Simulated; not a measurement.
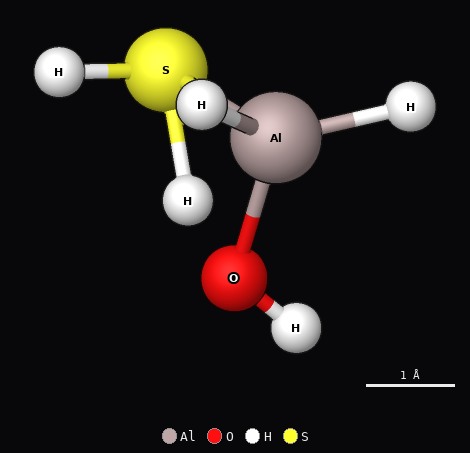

**Figure 1.** The starting structure (ball-and-stick view, seen at a tilt). Sticks mark near contacts.

# AlH5SO: molecular dynamics (part 1 of 5)

The run: molecular dynamics of AlH5SO. Method and program: RKS PBE0/6-31G*.

It belongs to a series of runs on one base structure; here: dynamics from the highest image of the converged band.

### The input
```yaml
crystal:
  periodic: [false, false, false]
  atoms:
    - { symbol: Al, position_ang: [0.066405, 0.254692, 0.168367] }
    - { symbol: O, position_ang: [-0.198634, -0.170848, 1.932924] }
    - { symbol: H, position_ang: [-1.01255, -0.634745, 2.169915] }
    - { symbol: H, position_ang: [1.564645, 0.062787, -0.320055] }
    - { symbol: H, position_ang: [-1.236108, 0.009505, -0.716634] }
    - { symbol: S, position_ang: [-0.121247, 2.494386, 1.163784] }
    - { symbol: H, position_ang: [1.181829, 2.616415, 1.481926] }
    - { symbol: H, position_ang: [-0.312238, 1.239909, 2.010672] }
basis:
  gaussian: { orbitals: "6-31G*" }
hamiltonian:
  xc: pbe0
md:
  timestep: 0.5
  n_steps: 200
  ensemble: nve
  temperature: 300.0
  initial_velocities: maxwell_boltzmann
  seed: 6703
```

Hardware: 1 thread of Intel Xeon (Granite Rapids), 32 GiB of memory available, shared host.

Launched with:
```bash
dft run input.yaml --threads 1 --pin off --max-ram 2048MiB --backend cpu --events-out ev --progress --plain --runs-dir out
```

### Log
```
Engine: dft, x86_64-unknown-linux-gnu
Functional definition: PBE0
  parameter a = 0.25
  parameter kappa = 0.804
  parameter beta = 0.06672455060314922
  exchange = (1 - a)*pbe_x(kappa = kappa, mu = beta*pi^2/3) + a*exact_x
  correlation = pbe_c(beta = beta)
654 factors; integrals over basis functions are off by at most 7.3e-4 eV
mean field evaluation 1: about -19547.5381 eV, gradient 4.6e1 eV
mean field evaluation 2: about -19540.7155 eV, gradient 7.6e1 eV
mean field evaluation 4: about -19551.2474 eV, gradient 2.1e0 eV
mean field evaluation 8: about -19551.2731 eV, gradient 4.2e-2 eV
mean field -19551.27306315 eV, -718.4960327421 hartree, gradient 1.5e-5 eV, S^2 0.000000; 0 other end points of the search recorded, 0 dependent functions left out
the calculation of the forces begins
reference -19551.27309625 eV, -718.4960339583 hartree; 21, 21 occupied and 42, 42 virtual orbitals, 654 factors
md step     0: t =     0.00 fs  T =   300.0 K  F+E_penalty+E_count = -19551.27306315 eV  E_kin = 0.232668 eV  conserved = -19551.04039516 eV  (25 SCF iters)
these checks for a lower state are left out or cut short: starts, cluster_reference, orbital_swaps, neighbouring_geometries, increment
654 factors; integrals over basis functions are off by at most 7.2e-4 eV
mean field evaluation 16: about -19551.2500 eV, gradient 1.0e0 eV
mean field -19551.26536768 eV, -718.4957499386 hartree, gradient 1.4e-5 eV, S^2 0.000000; 0 other end points of the search recorded, 0 dependent functions left out
the calculation of the forces begins
reference -19551.26540078 eV, -718.4957511550 hartree; 21, 21 occupied and 42, 42 virtual orbitals, 654 factors
md step     1: t =     0.50 fs  T =   290.2 K  F+E_penalty+E_count = -19551.26536768 eV  E_kin = 0.225105 eV  conserved = -19551.04026241 eV  (28 SCF iters)
[... from here on the SCF iterations and repeated set-up lines of each step are left out, up to the last step ...]
md step     2: t =     1.00 fs  T =   265.1 K  F+E_penalty+E_count = -19551.24526059 eV  E_kin = 0.205588 eV  conserved = -19551.03967261 eV  (29 SCF iters)
md step     3: t =     1.50 fs  T =   236.2 K  F+E_penalty+E_count = -19551.22214599 eV  E_kin = 0.183220 eV  conserved = -19551.03892563 eV  (28 SCF iters)
md step     4: t =     2.00 fs  T =   217.9 K  F+E_penalty+E_count = -19551.20749115 eV  E_kin = 0.168958 eV  conserved = -19551.03853301 eV  (23 SCF iters)
md step     5: t =     2.50 fs  T =   217.2 K  F+E_penalty+E_count = -19551.20725085 eV  E_kin = 0.168474 eV  conserved = -19551.03877638 eV  (23 SCF iters)
md step     6: t =     3.00 fs  T =   230.0 K  F+E_penalty+E_count = -19551.21777480 eV  E_kin = 0.178348 eV  conserved = -19551.03942670 eV  (24 SCF iters)
md step     7: t =     3.50 fs  T =   243.8 K  F+E_penalty+E_count = -19551.22910268 eV  E_kin = 0.189112 eV  conserved = -19551.03999086 eV  (28 SCF iters)
md step     8: t =     4.00 fs  T =   247.7 K  F+E_penalty+E_count = -19551.23224159 eV  E_kin = 0.192088 eV  conserved = -19551.04015394 eV  (29 SCF iters)
md step     9: t =     4.50 fs  T =   237.5 K  F+E_penalty+E_count = -19551.22411333 eV  E_kin = 0.184186 eV  conserved = -19551.03992717 eV  (29 SCF iters)
md step    10: t =     5.00 fs  T =   216.9 K  F+E_penalty+E_count = -19551.20771852 eV  E_kin = 0.168213 eV  conserved = -19551.03950530 eV  (29 SCF iters)
md step    11: t =     5.50 fs  T =   193.7 K  F+E_penalty+E_count = -19551.18933528 eV  E_kin = 0.150244 eV  conserved = -19551.03909151 eV  (29 SCF iters)
md step    12: t =     6.00 fs  T =   176.0 K  F+E_penalty+E_count = -19551.17534740 eV  E_kin = 0.136527 eV  conserved = -19551.03882055 eV  (24 SCF iters)
md step    13: t =     6.50 fs  T =   169.2 K  F+E_penalty+E_count = -19551.17000879 eV  E_kin = 0.131251 eV  conserved = -19551.03875731 eV  (23 SCF iters)
md step    14: t =     7.00 fs  T =   174.6 K  F+E_penalty+E_count = -19551.17430962 eV  E_kin = 0.135394 eV  conserved = -19551.03891520 eV  (24 SCF iters)
md step    15: t =     7.50 fs  T =   188.9 K  F+E_penalty+E_count = -19551.18575046 eV  E_kin = 0.146493 eV  conserved = -19551.03925780 eV  (28 SCF iters)
md step    16: t =     8.00 fs  T =   205.4 K  F+E_penalty+E_count = -19551.19898994 eV  E_kin = 0.159305 eV  conserved = -19551.03968453 eV  (29 SCF iters)
md step    17: t =     8.50 fs  T =   216.0 K  F+E_penalty+E_count = -19551.20754872 eV  E_kin = 0.167530 eV  conserved = -19551.04001829 eV  (28 SCF iters)
md step    18: t =     9.00 fs  T =   214.8 K  F+E_penalty+E_count = -19551.20665041 eV  E_kin = 0.166607 eV  conserved = -19551.04004303 eV  (26 SCF iters)
md step    19: t =     9.50 fs  T =   202.2 K  F+E_penalty+E_count = -19551.19647109 eV  E_kin = 0.156832 eV  conserved = -19551.03963859 eV  (27 SCF iters)
md step    20: t =    10.00 fs  T =   186.6 K  F+E_penalty+E_count = -19551.18369248 eV  E_kin = 0.144729 eV  conserved = -19551.03896316 eV  (27 SCF iters)
md step    21: t =    10.50 fs  T =   181.0 K  F+E_penalty+E_count = -19551.17883025 eV  E_kin = 0.140370 eV  conserved = -19551.03845995 eV  (28 SCF iters)
md step    22: t =    11.00 fs  T =   194.7 K  F+E_penalty+E_count = -19551.18956065 eV  E_kin = 0.151034 eV  conserved = -19551.03852638 eV  (28 SCF iters)
md step    23: t =    11.50 fs  T =   226.7 K  F+E_penalty+E_count = -19551.21495766 eV  E_kin = 0.175835 eV  conserved = -19551.03912233 eV  (27 SCF iters)
md step    24: t =    12.00 fs  T =   265.9 K  F+E_penalty+E_count = -19551.24607927 eV  E_kin = 0.206259 eV  conserved = -19551.03982051 eV  (28 SCF iters)
md step    25: t =    12.50 fs  T =   299.1 K  F+E_penalty+E_count = -19551.27223363 eV  E_kin = 0.232008 eV  conserved = -19551.04022608 eV  (28 SCF iters)
md step    26: t =    13.00 fs  T =   318.2 K  F+E_penalty+E_count = -19551.28701562 eV  E_kin = 0.246756 eV  conserved = -19551.04025953 eV  (28 SCF iters)
md step    27: t =    13.50 fs  T =   322.1 K  F+E_penalty+E_count = -19551.28988471 eV  E_kin = 0.249794 eV  conserved = -19551.04009097 eV  (27 SCF iters)
md step    28: t =    14.00 fs  T =   314.6 K  F+E_penalty+E_count = -19551.28390411 eV  E_kin = 0.243968 eV  conserved = -19551.03993606 eV  (28 SCF iters)
md step    29: t =    14.50 fs  T =   300.0 K  F+E_penalty+E_count = -19551.27257265 eV  E_kin = 0.232673 eV  conserved = -19551.03989931 eV  (28 SCF iters)
md step    30: t =    15.00 fs  T =   281.4 K  F+E_penalty+E_count = -19551.25814597 eV  E_kin = 0.218229 eV  conserved = -19551.03991685 eV  (28 SCF iters)
md step    31: t =    15.50 fs  T =   261.2 K  F+E_penalty+E_count = -19551.24235842 eV  E_kin = 0.202553 eV  conserved = -19551.03980559 eV  (28 SCF iters)
md step    32: t =    16.00 fs  T =   244.1 K  F+E_penalty+E_count = -19551.22876291 eV  E_kin = 0.189318 eV  conserved = -19551.03944535 eV  (27 SCF iters)
md step    33: t =    16.50 fs  T =   238.5 K  F+E_penalty+E_count = -19551.22400575 eV  E_kin = 0.184990 eV  conserved = -19551.03901606 eV  (27 SCF iters)
md step    34: t =    17.00 fs  T =   252.6 K  F+E_penalty+E_count = -19551.23490810 eV  E_kin = 0.195936 eV  conserved = -19551.03897241 eV  (26 SCF iters)
md step    35: t =    17.50 fs  T =   287.0 K  F+E_penalty+E_count = -19551.26213084 eV  E_kin = 0.222572 eV  conserved = -19551.03955859 eV  (27 SCF iters)
md step    36: t =    18.00 fs  T =   331.1 K  F+E_penalty+E_count = -19551.29716328 eV  E_kin = 0.256776 eV  conserved = -19551.04038757 eV  (27 SCF iters)
md step    37: t =    18.50 fs  T =   370.2 K  F+E_penalty+E_count = -19551.32794607 eV  E_kin = 0.287144 eV  conserved = -19551.04080206 eV  (25 SCF iters)
md step    38: t =    19.00 fs  T =   396.3 K  F+E_penalty+E_count = -19551.34799007 eV  E_kin = 0.307357 eV  conserved = -19551.04063324 eV  (26 SCF iters)
md step    39: t =    19.50 fs  T =   410.6 K  F+E_penalty+E_count = -19551.35875382 eV  E_kin = 0.318428 eV  conserved = -19551.04032591 eV  (27 SCF iters)
md step    40: t =    20.00 fs  T =   416.9 K  F+E_penalty+E_count = -19551.36360820 eV  E_kin = 0.323299 eV  conserved = -19551.04030955 eV  (27 SCF iters)
md step    41: t =    20.50 fs  T =   414.4 K  F+E_penalty+E_count = -19551.36189348 eV  E_kin = 0.321374 eV  conserved = -19551.04051955 eV  (27 SCF iters)
md step    42: t =    21.00 fs  T =   398.7 K  F+E_penalty+E_count = -19551.34979206 eV  E_kin = 0.309197 eV  conserved = -19551.04059462 eV  (26 SCF iters)
md step    43: t =    21.50 fs  T =   367.8 K  F+E_penalty+E_count = -19551.32553496 eV  E_kin = 0.285218 eV  conserved = -19551.04031660 eV  (27 SCF iters)
md step    44: t =    22.00 fs  T =   326.2 K  F+E_penalty+E_count = -19551.29277618 eV  E_kin = 0.253026 eV  conserved = -19551.03975052 eV  (27 SCF iters)
md step    45: t =    22.50 fs  T =   284.6 K  F+E_penalty+E_count = -19551.25983042 eV  E_kin = 0.220726 eV  conserved = -19551.03910398 eV  (27 SCF iters)
md step    46: t =    23.00 fs  T =   255.3 K  F+E_penalty+E_count = -19551.23656410 eV  E_kin = 0.197992 eV  conserved = -19551.03857249 eV  (28 SCF iters)
md step    47: t =    23.50 fs  T =   248.8 K  F+E_penalty+E_count = -19551.23126684 eV  E_kin = 0.192985 eV  conserved = -19551.03828171 eV  (23 SCF iters)
md step    48: t =    24.00 fs  T =   271.1 K  F+E_penalty+E_count = -19551.24852189 eV  E_kin = 0.210222 eV  conserved = -19551.03830009 eV  (24 SCF iters)
md step    49: t =    24.50 fs  T =   321.5 K  F+E_penalty+E_count = -19551.28802306 eV  E_kin = 0.249358 eV  conserved = -19551.03866502 eV  (27 SCF iters)
md step    50: t =    25.00 fs  T =   392.8 K  F+E_penalty+E_count = -19551.34401172 eV  E_kin = 0.304621 eV  conserved = -19551.03939026 eV  (27 SCF iters)
md step    51: t =    25.50 fs  T =   470.4 K  F+E_penalty+E_count = -19551.40526005 eV  E_kin = 0.364822 eV  conserved = -19551.04043806 eV  (27 SCF iters)
md step    52: t =    26.00 fs  T =   534.3 K  F+E_penalty+E_count = -19551.45602812 eV  E_kin = 0.414375 eV  conserved = -19551.04165347 eV  (27 SCF iters)
md step    53: t =    26.50 fs  T =   562.5 K  F+E_penalty+E_count = -19551.47893334 eV  E_kin = 0.436251 eV  conserved = -19551.04268251 eV  (27 SCF iters)
md step    54: t =    27.00 fs  T =   538.7 K  F+E_penalty+E_count = -19551.46077083 eV  E_kin = 0.417816 eV  conserved = -19551.04295484 eV  (27 SCF iters)
md step    55: t =    27.50 fs  T =   463.2 K  F+E_penalty+E_count = -19551.40113780 eV  E_kin = 0.359243 eV  conserved = -19551.04189451 eV  (27 SCF iters)
md step    56: t =    28.00 fs  T =   361.8 K  F+E_penalty+E_count = -19551.32015720 eV  E_kin = 0.280635 eV  conserved = -19551.03952195 eV  (25 SCF iters)
md step    57: t =    28.50 fs  T =   282.6 K  F+E_penalty+E_count = -19551.25633371 eV  E_kin = 0.219210 eV  conserved = -19551.03712370 eV  (26 SCF iters)
md step    58: t =    29.00 fs  T =   270.3 K  F+E_penalty+E_count = -19551.24629078 eV  E_kin = 0.209596 eV  conserved = -19551.03669458 eV  (22 SCF iters)
md step    59: t =    29.50 fs  T =   332.0 K  F+E_penalty+E_count = -19551.29622998 eV  E_kin = 0.257458 eV  conserved = -19551.03877229 eV  (26 SCF iters)
md step    60: t =    30.00 fs  T =   429.7 K  F+E_penalty+E_count = -19551.37482031 eV  E_kin = 0.333249 eV  conserved = -19551.04157130 eV  (27 SCF iters)
md step    61: t =    30.50 fs  T =   509.8 K  F+E_penalty+E_count = -19551.43844133 eV  E_kin = 0.395369 eV  conserved = -19551.04307218 eV  (27 SCF iters)
md step    62: t =    31.00 fs  T =   539.1 K  F+E_penalty+E_count = -19551.46095039 eV  E_kin = 0.418111 eV  conserved = -19551.04283927 eV  (27 SCF iters)
md step    63: t =    31.50 fs  T =   516.3 K  F+E_penalty+E_count = -19551.44203644 eV  E_kin = 0.400427 eV  conserved = -19551.04160902 eV  (27 SCF iters)
md step    64: t =    32.00 fs  T =   461.0 K  F+E_penalty+E_count = -19551.39776505 eV  E_kin = 0.357549 eV  conserved = -19551.04021563 eV  (27 SCF iters)
md step    65: t =    32.50 fs  T =   398.5 K  F+E_penalty+E_count = -19551.34818874 eV  E_kin = 0.309058 eV  conserved = -19551.03913123 eV  (26 SCF iters)
md step    66: t =    33.00 fs  T =   349.6 K  F+E_penalty+E_count = -19551.30962405 eV  E_kin = 0.271119 eV  conserved = -19551.03850508 eV  (27 SCF iters)
md step    67: t =    33.50 fs  T =   326.8 K  F+E_penalty+E_count = -19551.29176662 eV  E_kin = 0.253449 eV  conserved = -19551.03831765 eV  (27 SCF iters)
md step    68: t =    34.00 fs  T =   334.1 K  F+E_penalty+E_count = -19551.29762473 eV  E_kin = 0.259146 eV  conserved = -19551.03847919 eV  (24 SCF iters)
md step    69: t =    34.50 fs  T =   368.7 K  F+E_penalty+E_count = -19551.32478114 eV  E_kin = 0.285915 eV  conserved = -19551.03886604 eV  (28 SCF iters)
md step    70: t =    35.00 fs  T =   422.9 K  F+E_penalty+E_count = -19551.36733011 eV  E_kin = 0.327990 eV  conserved = -19551.03934013 eV  (26 SCF iters)
md step    71: t =    35.50 fs  T =   487.7 K  F+E_penalty+E_count = -19551.41807744 eV  E_kin = 0.378278 eV  conserved = -19551.03979973 eV  (27 SCF iters)
md step    72: t =    36.00 fs  T =   554.3 K  F+E_penalty+E_count = -19551.47015089 eV  E_kin = 0.429880 eV  conserved = -19551.04027106 eV  (27 SCF iters)
md step    73: t =    36.50 fs  T =   613.4 K  F+E_penalty+E_count = -19551.51669784 eV  E_kin = 0.475757 eV  conserved = -19551.04094085 eV  (26 SCF iters)
md step    74: t =    37.00 fs  T =   653.1 K  F+E_penalty+E_count = -19551.54844293 eV  E_kin = 0.506509 eV  conserved = -19551.04193387 eV  (26 SCF iters)
md step    75: t =    37.50 fs  T =   657.3 K  F+E_penalty+E_count = -19551.55260211 eV  E_kin = 0.509772 eV  conserved = -19551.04282992 eV  (25 SCF iters)
md step    76: t =    38.00 fs  T =   615.3 K  F+E_penalty+E_count = -19551.51972918 eV  E_kin = 0.477207 eV  conserved = -19551.04252182 eV  (27 SCF iters)
md step    77: t =    38.50 fs  T =   540.1 K  F+E_penalty+E_count = -19551.45920214 eV  E_kin = 0.418909 eV  conserved = -19551.04029326 eV  (27 SCF iters)
md step    78: t =    39.00 fs  T =   476.5 K  F+E_penalty+E_count = -19551.40709786 eV  E_kin = 0.369562 eV  conserved = -19551.03753603 eV  (27 SCF iters)
md step    79: t =    39.50 fs  T =   473.7 K  F+E_penalty+E_count = -19551.40441366 eV  E_kin = 0.367388 eV  conserved = -19551.03702593 eV  (27 SCF iters)
md step    80: t =    40.00 fs  T =   540.4 K  F+E_penalty+E_count = -19551.45841982 eV  E_kin = 0.419123 eV  conserved = -19551.03929720 eV  (27 SCF iters)
md step    81: t =    40.50 fs  T =   636.1 K  F+E_penalty+E_count = -19551.53528570 eV  E_kin = 0.493364 eV  conserved = -19551.04192126 eV  (27 SCF iters)
md step    82: t =    41.00 fs  T =   709.9 K  F+E_penalty+E_count = -19551.59349852 eV  E_kin = 0.550608 eV  conserved = -19551.04289061 eV  (26 SCF iters)
md step    83: t =    41.50 fs  T =   737.1 K  F+E_penalty+E_count = -19551.61396621 eV  E_kin = 0.571684 eV  conserved = -19551.04228235 eV  (27 SCF iters)
md step    84: t =    42.00 fs  T =   722.7 K  F+E_penalty+E_count = -19551.60157929 eV  E_kin = 0.560486 eV  conserved = -19551.04109308 eV  (26 SCF iters)
md step    85: t =    42.50 fs  T =   685.6 K  F+E_penalty+E_count = -19551.57174854 eV  E_kin = 0.531687 eV  conserved = -19551.04006111 eV  (27 SCF iters)
md step    86: t =    43.00 fs  T =   644.3 K  F+E_penalty+E_count = -19551.53911495 eV  E_kin = 0.499688 eV  conserved = -19551.03942727 eV  (26 SCF iters)
md step    87: t =    43.50 fs  T =   611.3 K  F+E_penalty+E_count = -19551.51324281 eV  E_kin = 0.474128 eV  conserved = -19551.03911513 eV  (27 SCF iters)
md step    88: t =    44.00 fs  T =   593.5 K  F+E_penalty+E_count = -19551.49925414 eV  E_kin = 0.460320 eV  conserved = -19551.03893369 eV  (27 SCF iters)
md step    89: t =    44.50 fs  T =   595.3 K  F+E_penalty+E_count = -19551.50039002 eV  E_kin = 0.461654 eV  conserved = -19551.03873589 eV  (26 SCF iters)
md step    90: t =    45.00 fs  T =   620.7 K  F+E_penalty+E_count = -19551.51997211 eV  E_kin = 0.481421 eV  conserved = -19551.03855139 eV  (27 SCF iters)
md step    91: t =    45.50 fs  T =   673.2 K  F+E_penalty+E_count = -19551.56076470 eV  E_kin = 0.522129 eV  conserved = -19551.03863582 eV  (28 SCF iters)
md step    92: t =    46.00 fs  T =   750.2 K  F+E_penalty+E_count = -19551.62115297 eV  E_kin = 0.581818 eV  conserved = -19551.03933480 eV  (28 SCF iters)
md step    93: t =    46.50 fs  T =   837.5 K  F+E_penalty+E_count = -19551.69029916 eV  E_kin = 0.649513 eV  conserved = -19551.04078640 eV  (27 SCF iters)
md step    94: t =    47.00 fs  T =   907.8 K  F+E_penalty+E_count = -19551.74669824 eV  E_kin = 0.704048 eV  conserved = -19551.04265040 eV  (24 SCF iters)
md step    95: t =    47.50 fs  T =   928.5 K  F+E_penalty+E_count = -19551.76408524 eV  E_kin = 0.720070 eV  conserved = -19551.04401508 eV  (28 SCF iters)
md step    96: t =    48.00 fs  T =   879.5 K  F+E_penalty+E_count = -19551.72574743 eV  E_kin = 0.682129 eV  conserved = -19551.04361841 eV  (27 SCF iters)
md step    97: t =    48.50 fs  T =   776.1 K  F+E_penalty+E_count = -19551.64273063 eV  E_kin = 0.601888 eV  conserved = -19551.04084260 eV  (27 SCF iters)
md step    98: t =    49.00 fs  T =   674.4 K  F+E_penalty+E_count = -19551.56028947 eV  E_kin = 0.523005 eV  conserved = -19551.03728411 eV  (28 SCF iters)
md step    99: t =    49.50 fs  T =   639.6 K  F+E_penalty+E_count = -19551.53225577 eV  E_kin = 0.496071 eV  conserved = -19551.03618487 eV  (23 SCF iters)
md step   100: t =    50.00 fs  T =   691.8 K  F+E_penalty+E_count = -19551.57505074 eV  E_kin = 0.536509 eV  conserved = -19551.03854180 eV  (27 SCF iters)
md step   101: t =    50.50 fs  T =   789.2 K  F+E_penalty+E_count = -19551.65382200 eV  E_kin = 0.612038 eV  conserved = -19551.04178427 eV  (27 SCF iters)
md step   102: t =    51.00 fs  T =   869.6 K  F+E_penalty+E_count = -19551.71779924 eV  E_kin = 0.674395 eV  conserved = -19551.04340435 eV  (28 SCF iters)
md step   103: t =    51.50 fs  T =   895.4 K  F+E_penalty+E_count = -19551.73764243 eV  E_kin = 0.694457 eV  conserved = -19551.04318563 eV  (27 SCF iters)
md step   104: t =    52.00 fs  T =   863.7 K  F+E_penalty+E_count = -19551.71187701 eV  E_kin = 0.669822 eV  conserved = -19551.04205512 eV  (27 SCF iters)
md step   105: t =    52.50 fs  T =   791.9 K  F+E_penalty+E_count = -19551.65492676 eV  E_kin = 0.614185 eV  conserved = -19551.04074200 eV  (27 SCF iters)
md step   106: t =    53.00 fs  T =   704.6 K  F+E_penalty+E_count = -19551.58599440 eV  E_kin = 0.546462 eV  conserved = -19551.03953276 eV  (28 SCF iters)
md step   107: t =    53.50 fs  T =   625.6 K  F+E_penalty+E_count = -19551.52375644 eV  E_kin = 0.485207 eV  conserved = -19551.03854945 eV  (28 SCF iters)
md step   108: t =    54.00 fs  T =   574.7 K  F+E_penalty+E_count = -19551.48367365 eV  E_kin = 0.445723 eV  conserved = -19551.03795069 eV  (28 SCF iters)
md step   109: t =    54.50 fs  T =   563.8 K  F+E_penalty+E_count = -19551.47517655 eV  E_kin = 0.437284 eV  conserved = -19551.03789253 eV  (23 SCF iters)
md step   110: t =    55.00 fs  T =   594.2 K  F+E_penalty+E_count = -19551.49919826 eV  E_kin = 0.460800 eV  conserved = -19551.03839866 eV  (28 SCF iters)
md step   111: t =    55.50 fs  T =   655.6 K  F+E_penalty+E_count = -19551.54781105 eV  E_kin = 0.508455 eV  conserved = -19551.03935644 eV  (27 SCF iters)
md step   112: t =    56.00 fs  T =   729.0 K  F+E_penalty+E_count = -19551.60602118 eV  E_kin = 0.565380 eV  conserved = -19551.04064103 eV  (25 SCF iters)
```

The PBE0/6-31G* dynamics run behind this (8 atoms in its input) took 4.6 min on one thread of Intel Xeon 6975P-C (Granite Rapids). The machine was shared with other jobs. The program was a development build.
